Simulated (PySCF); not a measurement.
## Geometry relaxation, with input and output: C₂H₇AlS

System: C₂H₇AlS, SMILES [CH3][Al]([CH3])[SH].
Method: PBE0-D3(BJ)/def2-SVPD geometry optimisation, gas phase (PySCF 2.14.0).

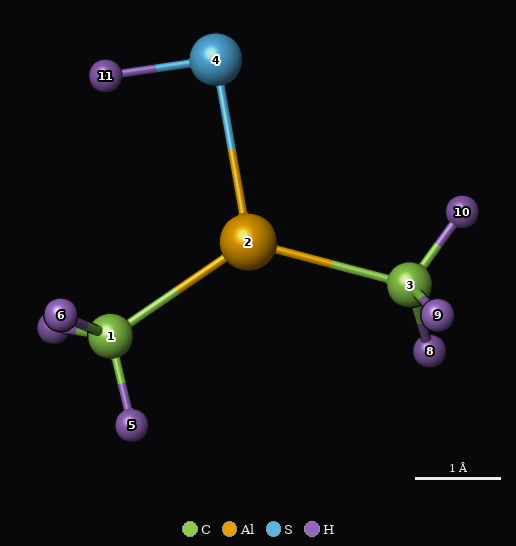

Fig. 1: The structure as given in the input (ball-and-stick view, seen on its broad side; atoms are numbered from 1 in the order of the input). Sticks mark near contacts.

The input:
```
{"job": {"xc": "PBE0", "basis": "def2-SVPD", "d3": "d3bj", "grid": 2, "kind": "geom"}, "charge": 0, "multiplicity": 1}
C     -1.647521     0.426538    -0.490464
Al     0.235941    -0.129929    -0.164239
C      1.335117    -0.063215     1.486746
S      1.278786    -0.949624    -1.939145
H     -2.117573     0.790353     0.427095
H     -1.728980     1.232319    -1.229292
H     -2.270897    -0.394548    -0.863976
H      0.850918    -0.543043     2.343040
H      1.566210     0.960608     1.798146
H      2.294162    -0.571858     1.329066
H      0.203838    -0.757601    -2.696977
```

The first line tells a small driver script what to run in PySCF; the rest is the geometry in Å.

Launched with:
```bash
OMP_NUM_THREADS=1 python <driver script> task.json out
```

Output:
```
step   0  E = -720.51040577  max force = 0.010156
step   1  E = -720.51210345  max force = 0.003653
step   2  E = -720.51229683  max force = 0.001317
step   3  E = -720.51232108  max force = 0.000588
step   4  E = -720.51233089  max force = 0.000356
optimisation converged
```

Trajectory as extended XYZ (Å, eV, eV/Å), 5 frames, from step=0 to step=4:
```
11
Properties=species:S:1:pos:R:3:forces:R:3 step=0 energy=-19606.08678
C    -1.6475    0.4265   -0.4905    0.5223  -0.1208   0.2647
Al    0.2359   -0.1299   -0.1642   -0.0850   0.0654   0.0635
C     1.3351   -0.0632    1.4868   -0.2900  -0.0746  -0.4998
S     1.2788   -0.9496   -1.9391    0.4385  -0.0328   0.4756
H    -2.1176    0.7903    0.4271   -0.1439   0.1028   0.2419
H    -1.7290    1.2323   -1.2293    0.1124   0.1397  -0.1461
H    -2.2709   -0.3946   -0.8640   -0.0051  -0.2104  -0.0604
H     0.8509   -0.5430    2.3430   -0.1703  -0.1149   0.1680
H     1.5662    0.9606    1.7981   -0.0006   0.2696   0.0198
H     2.2942   -0.5719    1.3291    0.1056  -0.0741  -0.0665
H     0.2038   -0.7576   -2.6970   -0.4838   0.0501  -0.4608
11
Properties=species:S:1:pos:R:3:forces:R:3 step=1 energy=-19606.13298
C    -1.5918    0.4272   -0.4167    0.0525  -0.0281  -0.0339
Al    0.2691   -0.1587   -0.2283   -0.1298   0.0995   0.1879
C     1.2746   -0.0553    1.4470    0.1176  -0.0911  -0.1255
S     1.3054   -0.9738   -1.9996   -0.1087   0.0326  -0.0341
H    -2.0187    0.7842    0.5322    0.0278   0.0029   0.0481
H    -1.6867    1.2493   -1.1441    0.0073   0.0001  -0.0361
H    -2.2390   -0.3877   -0.7783   -0.0032  -0.0154  -0.0325
H     0.7387   -0.5277    2.2856   -0.0560  -0.0035  -0.0154
H     1.4638    0.9885    1.7460   -0.0358   0.0317  -0.0241
H     2.2547   -0.5490    1.3642    0.0259   0.0021   0.0263
H     0.2300   -0.7972   -2.8080    0.1023  -0.0308   0.0393
11
Properties=species:S:1:pos:R:3:forces:R:3 step=2 energy=-19606.13824
C    -1.6001    0.4285   -0.4247   -0.0153   0.0120   0.0269
Al    0.2544   -0.1474   -0.2051   -0.0318   0.0146   0.0113
C     1.2883   -0.0609    1.4463    0.0677  -0.0399  -0.0225
S     1.2927   -0.9619   -1.9749   -0.0056   0.0018  -0.0057
H    -2.0378    0.7880    0.5195   -0.0083   0.0036  -0.0022
H    -1.6855    1.2460   -1.1595    0.0146  -0.0067  -0.0003
H    -2.2382   -0.3909   -0.7944    0.0150  -0.0010  -0.0005
H     0.7542   -0.5344    2.2860   -0.0163   0.0064   0.0025
H     1.4762    0.9839    1.7447   -0.0189   0.0096   0.0004
H     2.2682   -0.5546    1.3540   -0.0190   0.0122   0.0045
H     0.2274   -0.7962   -2.7920    0.0178  -0.0127  -0.0144
11
Properties=species:S:1:pos:R:3:forces:R:3 step=3 energy=-19606.13890
C    -1.6021    0.4309   -0.4208   -0.0136   0.0137   0.0302
Al    0.2513   -0.1460   -0.2029   -0.0114  -0.0029  -0.0214
C     1.2901   -0.0626    1.4445    0.0280  -0.0144  -0.0013
S     1.2924   -0.9609   -1.9730    0.0062   0.0010   0.0127
H    -2.0419    0.7911    0.5223   -0.0051   0.0002  -0.0106
H    -1.6839    1.2472   -1.1570    0.0070  -0.0014  -0.0010
H    -2.2380   -0.3892   -0.7923    0.0055  -0.0018  -0.0002
H     0.7543   -0.5358    2.2837   -0.0031   0.0032  -0.0004
H     1.4731    0.9833    1.7428   -0.0082   0.0018   0.0010
H     2.2704   -0.5541    1.3525   -0.0045   0.0050   0.0038
H     0.2342   -0.8037   -2.7999   -0.0009  -0.0046  -0.0129
11
Properties=species:S:1:pos:R:3:forces:R:3 step=4 energy=-19606.13917
C    -1.6043    0.4340   -0.4158    0.0015   0.0047   0.0115
Al    0.2489   -0.1461   -0.2032   -0.0015  -0.0065  -0.0183
C     1.2917   -0.0645    1.4422   -0.0035   0.0025   0.0004
S     1.2932   -0.9614   -1.9720    0.0033   0.0005   0.0126
H    -2.0454    0.7952    0.5260   -0.0010   0.0001  -0.0039
H    -1.6830    1.2494   -1.1533    0.0000   0.0009  -0.0013
H    -2.2394   -0.3861   -0.7884   -0.0016  -0.0001  -0.0005
H     0.7547   -0.5381    2.2806    0.0034  -0.0024  -0.0003
H     1.4688    0.9824    1.7410    0.0006  -0.0009   0.0006
H     2.2733   -0.5526    1.3517    0.0031   0.0007   0.0014
H     0.2416   -0.8122   -2.8088   -0.0041   0.0005  -0.0020
```

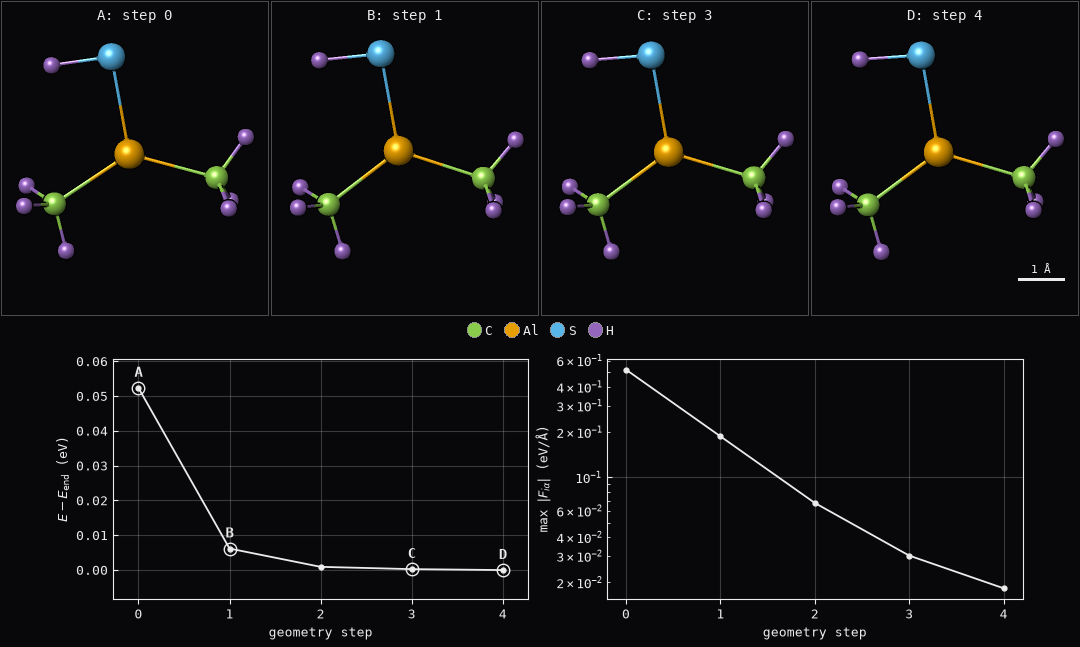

Fig. 2: Frames of the relaxation (ball-and-stick view, seen at a tilt) above the curves, on which the letters mark them (steps are counted from 0).

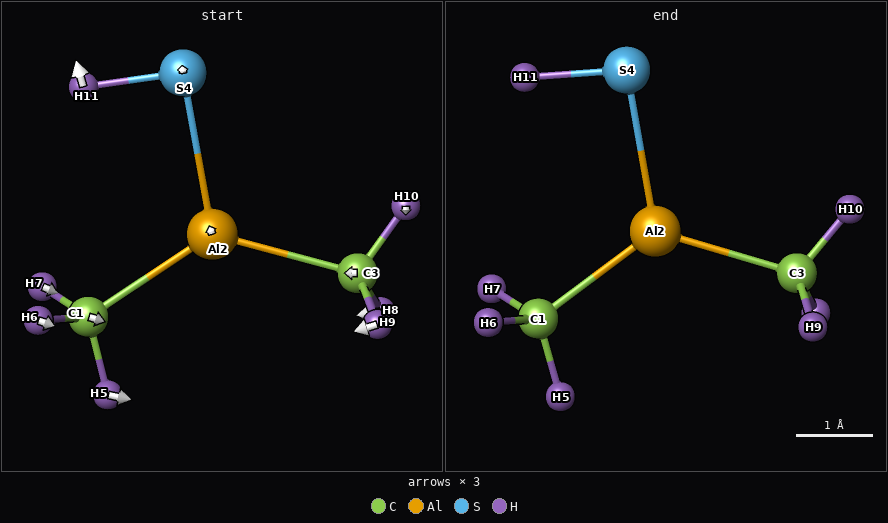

Fig. 3: Before (left) and after (right) the relaxation, at one scale (ball-and-stick view, seen at a tilt). The white arrows give the displacements, magnified 3 times. Over 4 geometry steps the energy falls by 0.052 eV. Largest force component: 0.52 eV/Å at the start, 0.018 eV/Å at the end. The atom that moves furthest after the best rigid fit is H11 (0.13 Å). By element the largest moves are H 0.13 Å, C 0.08 Å, Al 0.04 Å, S 0.04 Å. Among the contacts that change: C1–Al2 1.991 → 1.953 Å, Al2–C3 1.985 → 1.950 Å, S4–H11 1.329 → 1.352 Å, C1–H5 1.093 → 1.101 Å. Among the angles that change: C1–Al2–C3 130.6° → 125.9°, Al2–S4–H11 91.3° → 95.0°, C1–Al2–S4 114.7° → 118.1°. (Atoms are counted from 1 in the order of the input.)

Summary:

- outcome: converged
- total energy: −720.512331 hartree
- dipole moment: 1.84 D
- point group: C1
- hardware: 1 CPU thread, shared host
- wall time: 31 s
- peak memory: 0.59 GiB

Hardware: one thread of Arm Neoverse V2. The machine was shared with other jobs.
